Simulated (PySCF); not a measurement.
**C6H11N3Si (SMILES C[Si](C)(C)c1nccnn1): density, localisation and related maps**

```yaml
atoms:
  - { symbol: C, position_ang: [-1.7915, -1.1723, -0.9088] }
  - { symbol: Si, position_ang: [-0.9239, 0.3482, -0.1532] }
  - { symbol: C, position_ang: [-1.9215, 1.0977, 1.2810] }
  - { symbol: C, position_ang: [-0.5411, 1.6378, -1.5046] }
  - { symbol: C, position_ang: [0.7597, -0.2473, 0.5217] }
  - { symbol: N, position_ang: [1.5999, -0.8267, -0.3477] }
  - { symbol: C, position_ang: [2.7588, -1.2240, 0.1321] }
  - { symbol: C, position_ang: [3.0582, -1.0395, 1.4834] }
  - { symbol: N, position_ang: [2.1846, -0.4589, 2.2848] }
  - { symbol: N, position_ang: [1.0408, -0.0626, 1.8025] }
  - { symbol: H, position_ang: [-1.1916, -1.6095, -1.7012] }
  - { symbol: H, position_ang: [-2.7552, -0.9039, -1.3304] }
  - { symbol: H, position_ang: [-1.9629, -1.9424, -0.1622] }
  - { symbol: H, position_ang: [-2.8261, 1.5782, 0.9208] }
  - { symbol: H, position_ang: [-2.2146, 0.3367, 1.9973] }
  - { symbol: H, position_ang: [-1.3380, 1.8387, 1.8183] }
  - { symbol: H, position_ang: [-0.0223, 2.4996, -1.0947] }
  - { symbol: H, position_ang: [0.0883, 1.2118, -2.2802] }
  - { symbol: H, position_ang: [-1.4519, 1.9958, -1.9745] }
  - { symbol: H, position_ang: [3.4503, -1.6894, -0.5602] }
  - { symbol: H, position_ang: [3.9911, -1.3510, 1.9299] }
```

Geometry: GFN2-xTB.

All numbers below come from PBE0/pcSseg-1, SCF density, gas phase, non-relativistic in PySCF 2.14.0.

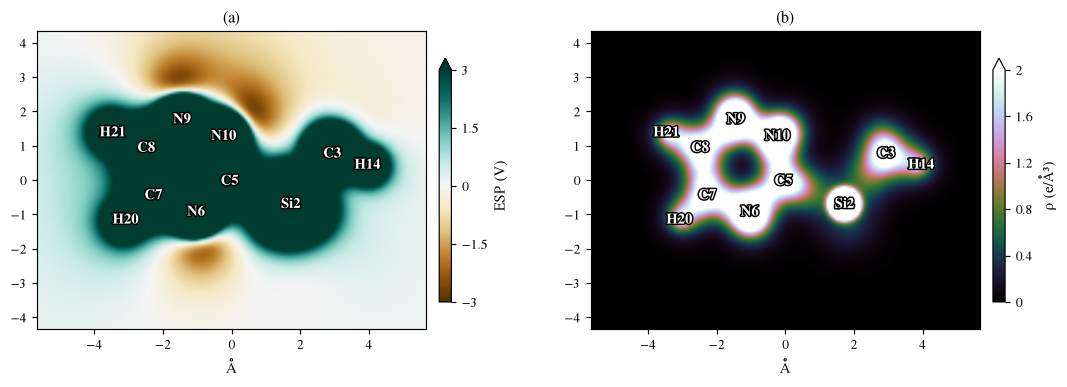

Figure 1. (a) electrostatic potential; (b) electron density on the plane of atoms N6, C7 and C8.

Question: What do the fields say about this system?

Answer: The plane passes through Si, C, N and H nuclei. N–N (1.30 Å): the density is about 2.7 e/Å³ at the midpoint. C–N (1.32 Å): ρ is about 2.6 e/Å³ halfway. C–C (1.40 Å): ρ is about 2.1 e/Å³ halfway. C–Si (1.90 Å): ρ is about 0.92 e/Å³ halfway. C–H (1.08 Å): the density is about 2.1 e/Å³ at the midpoint. In this plane, outside the dense part of the molecule, the potential is most negative (−2.6 V) near N10.

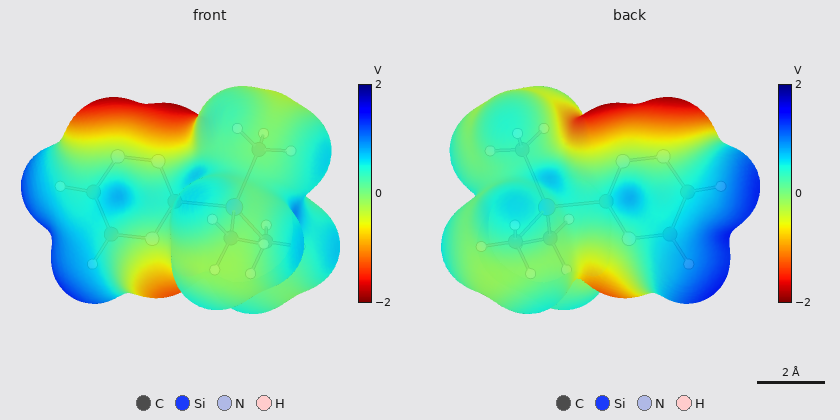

Figure 2. The molecular electrostatic potential painted on the density surface at 0.002 e/bohr³, seen from the front and from behind; the colour scale runs from red (negative) to blue (positive).

Question: Describe the electrostatic potential map.

Answer: The most negative region (about −1.8 V) lies over N9 and N10, the most positive (about +1.4 V) over C7, C8, H20 and H21.

Question: How polar is the molecule by this calculation?

Answer: Its dipole moment is 2.25 D.

Time and hardware: the PBE0/pcSseg-1 NMR shielding run behind this (21 atoms in its input) took 71 s (wall time) on one thread of Arm Neoverse V1, with a peak memory of 1.1 GiB. The host was shared with other jobs.
